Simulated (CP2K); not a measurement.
**C2HF2Ge (SMILES C#[C][Ge]([F])[F]) at PM3**

Aim: the vertical doublet–quartet gap of C2HF2Ge at PM3, from 2 runs. 

Program for the calculation: CP2K 2026.2.

3 further runs of the same task are left out: 2 that didn't finish, 1 set aside as unsound or not needed. Runs told in other sessions of the task aren't counted.

## 1. The structure to begin with

C2HF2Ge: 6 atoms, total charge 0, spin state doublet. SMILES: `C#[C][Ge]([F])[F]`. The coordinates come from a PBE0-D4/def2-TZVP relaxation.

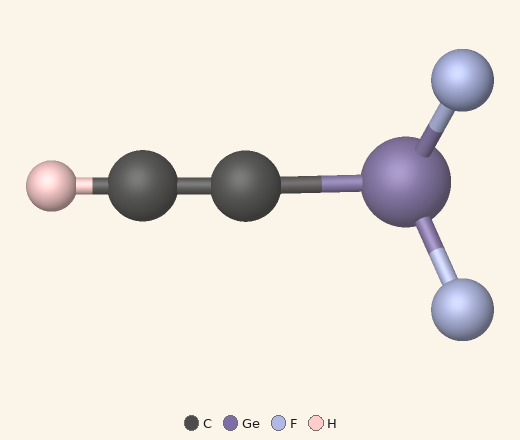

Viewed from a chosen angle; carbon dark grey, germanium purple, fluorine light blue, hydrogen pink.

## 2. A single-point energy at PM3

molecule.inp reads:

```
&force_eval
 method QUICKSTEP
 &dft
  charge 0
  multiplicity 2
  unrestricted_kohn_sham T
  &qs
   method PM3
   eps_default 1.0E-10
   &se
    &coulomb
     cutoff [angstrom] 50
     rc_range [angstrom] 0
    &end coulomb
    &exchange
     cutoff [angstrom] 50
     rc_range [angstrom] 0
    &end exchange
   &end se
  &end qs
  &poisson
   periodic NONE
   poisson_solver ANALYTIC
  &end poisson
  &scf
   scf_guess ATOMIC
   eps_scf 1.0E-07
   max_scf 100
   added_mos 2
   &diagonalization
    algorithm STANDARD
   &end diagonalization
   &mixing
    method DIRECT_P_MIXING
    alpha 0.4
   &end mixing
  &end scf
  &print
   &moments
    periodic F
    reference COM
    max_moment 1
   &end moments
   &mo ON
    energies T
    occupation_numbers T
    ndigits 6
    &each
     qs_scf 0
    &end each
    add_last NUMERIC
   &end mo
   &hirshfeld OFF
   &end hirshfeld
  &end print
 &end dft
 &subsys
  &cell
   abc [angstrom] 9.4 10.6 12.8
   periodic NONE
  &end cell
  &coord
   C      4.083250     6.353850     7.783500
   C      4.141950     6.039650     6.620900
   Ge     3.983750     5.695750     4.767500
   F      3.996750     3.984850     4.525500
   F      5.416250     6.259550     3.982400
   H      4.060150     6.615150     8.817600
  &end coord
 &end subsys
&end force_eval

&global
 project_name molecule
 run_type ENERGY
 print_level MEDIUM
&end global
```

Launch:

```
$ OMP_NUM_THREADS=1 cp2k.psmp -i molecule.inp > molecule.out 2>&1
```

Log:

```text
CP2K| version string:                                       CP2K version 2026.2
[...]
 GLOBAL| Method name                                                        CP2K
[...]
 GLOBAL| Run type                                                         ENERGY
[...]
                             - Atoms:                                          6
[...]
                             - Spherical basis functions:                     21
[...]
 Number of electrons:                                                         14
[...]
     1 P_Mix/Diag. 0.40E+00    0.0     0.47399126       -40.4958868950 -4.05E+01
[...]
    73 DIIS/Diag.  0.11E-06    0.0     0.00000010       -44.8470044539 -1.07E-13
  *** SCF run converged in    73 steps ***
  Core-core repulsion energy [eV]:                           1391.10982929067063
  Core Hamiltonian energy [eV]:                             -2074.70328326285153
  Two-electron integral energy [eV]:                        -1073.51119807942041
  Electronic energy [eV]:                                   -2611.45888230256151
  Total energy [eV]:                                        -1220.34905301189133
  Atomic reference energy [eV]:                              1217.18281510303882
  Heat of formation [kcal/mol]:                               -73.01518652924138
[...]
 SE_DIPOLE| Moment [Debye]          1.61518449      -1.24546036      -0.99772883
 SE_DIPOLE| Derivative [a.u.]       0.00000000       0.00000000       0.00000000
 ENERGY| Total FORCE_EVAL ( QS ) energy [hartree]            -44.847004453904724
[...]
```

Run time: 0.34 s. Hardware: 1 thread of Arm Neoverse V2, shared host.

## 3. The quartet

calc.inp reads:

```
&GLOBAL
  PROJECT_NAME calc
  RUN_TYPE ENERGY
  PRINT_LEVEL MEDIUM
&END GLOBAL

&FORCE_EVAL
  METHOD QUICKSTEP
  &DFT
    MULTIPLICITY 4
    LSD T
    &QS
      METHOD PM3
      EPS_DEFAULT 1.0E-10
      &SE
        &COULOMB
          CUTOFF [angstrom] 50
          RC_RANGE [angstrom] 0
        &END COULOMB
        &EXCHANGE
          CUTOFF [angstrom] 50
          RC_RANGE [angstrom] 0
        &END EXCHANGE
      &END SE
    &END QS
    # isolated system
    &POISSON
      PERIODIC NONE
      POISSON_SOLVER ANALYTIC
    &END POISSON
    &SCF
      SCF_GUESS ATOMIC
      EPS_SCF 1.0E-07
      MAX_SCF 40
      &OT
        MINIMIZER CG
        PRECONDITIONER FULL_SINGLE_INVERSE
      &END OT
      &OUTER_SCF
        EPS_SCF 1.0E-07
        MAX_SCF 10
      &END OUTER_SCF
    &END SCF
    # extra output
    &PRINT
      &MOMENTS
        PERIODIC F
        REFERENCE COM
        MAX_MOMENT 1
      &END MOMENTS
      &MO_CUBES
        NLUMO 3
        NHOMO -1
        WRITE_CUBE F
      &END MO_CUBES
      &HIRSHFELD OFF
      &END HIRSHFELD
    &END PRINT
  &END DFT
  # structure
  &SUBSYS
    # box in angstrom
    &CELL
      ABC 9.4 10.6 12.8
      PERIODIC NONE
    &END CELL
    &COORD
      C      4.083250     6.353850     7.783500
      C      4.141950     6.039650     6.620900
      Ge     3.983750     5.695750     4.767500
      F      3.996750     3.984850     4.525500
      F      5.416250     6.259550     3.982400
      H      4.060150     6.615150     8.817600
    &END COORD
  &END SUBSYS
&END FORCE_EVAL
```

Launch:

```
$ OMP_NUM_THREADS=1 cp2k.psmp -i calc.inp -o calc.out
```

Log:

```text
CP2K| version string:                                       CP2K version 2026.2
[...]
 GLOBAL| Method name                                                        CP2K
[...]
 GLOBAL| Run type                                                         ENERGY
[...]
                             - Atoms:                                          6
[...]
                             - Spherical basis functions:                     21
[...]
 Number of electrons:                                                         15
[...]
     1 OT CG       0.80E-01    0.0     0.16380165       -40.5946540789 -4.06E+01
[...]
     2 OT CG       0.32E+00    0.0     0.00000005       -44.6973979813 -1.22E-12
  *** SCF run converged in     2 steps ***
  Core-core repulsion energy [eV]:                           1391.10982929067063
  Core Hamiltonian energy [eV]:                             -2070.47932761525681
  Two-electron integral energy [eV]:                        -1073.81711106819898
  Electronic energy [eV]:                                   -2607.38788314935618
  Total energy [eV]:                                        -1216.27805385868555
  Atomic reference energy [eV]:                              1217.18281510303882
  Heat of formation [kcal/mol]:                                20.86429160493230
[...]
 SE_DIPOLE| Moment [Debye]          1.59942067      -1.26229819      -1.11105956
 SE_DIPOLE| Derivative [a.u.]       0.00000000       0.00000000       0.00000000
 *** WARNING in qs_scf_post_se.F:140 :: Printing of MO cube files not ***
 *** implemented for Semi-Empirical method.                           ***
 ENERGY| Total FORCE_EVAL ( QS ) energy [hartree]            -44.697397981309805
[...]
```

It took 2 s on 1 thread of Arm Neoverse V2, shared host.

## 4. What came out

Level: PM3.

| quantity | value |
| --- | --- |
| doublet: total energy | -44.84700 Eh |
| doublet: dipole moment | 2.27 D |
| doublet: HOMO energy (highest over α and β) | -10.36 eV |
| doublet: LUMO energy (lowest over α and β) | -2.18 eV |
| doublet: heat of formation | -73.0 kcal/mol |
| quartet: total energy | -44.69740 Eh |
| quartet: dipole moment | 2.32 D |
| quartet: heat of formation | 20.9 kcal/mol |
| vertical energy of the quartet above the doublet | 4.071 eV |

In words: At this shape the quartet lies 4.07 eV (94 kcal/mol) above the doublet.
